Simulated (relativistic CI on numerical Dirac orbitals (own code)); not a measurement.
```
atom Ru  Z=44  charge=2  electrons=42
nucleus A=102  rms_radius_fm=4.4809
hamiltonian dirac-coulomb  breit=on  qed=on  c_scale=1
orbitals kli  potential=per-configuration
slater_scale 0.9
correlation none
mixing on
configurations
  [Kr] 4d6
  [Ne] 3s2 3p5 3d10 4s2 4p6 4d7
end
absorption M2,3 T=10 lorentz=3.0 gauss=0.4
crystal_field Oh 10Dq=16550
```

Multiplet model: relativistic Dirac–Coulomb–Breit theory, one configuration a step, Slater integrals scaled by 0.9, 10 K, Voigt broadening (Lorentzian 3 eV, Gaussian 0.4 eV full widths), computed with a radial Dirac CI code.

The M₂,₃ X-ray absorption spectrum that results:

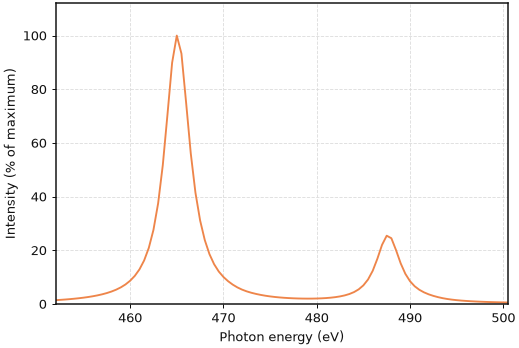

The main maxima lie at 465.1 eV (100) and 487.6 eV (25), heights in % of the largest; the centroid is at 469.6 eV. The lower edge holds 0.80 of the intensity (branching ratio, edges parted at 481 eV), and the core spin-orbit splitting of the orbitals is 22.6 eV. The ground state has S = 0.13.

Note: free-ion energies, so absolute edge positions are off by a few eV from solids.
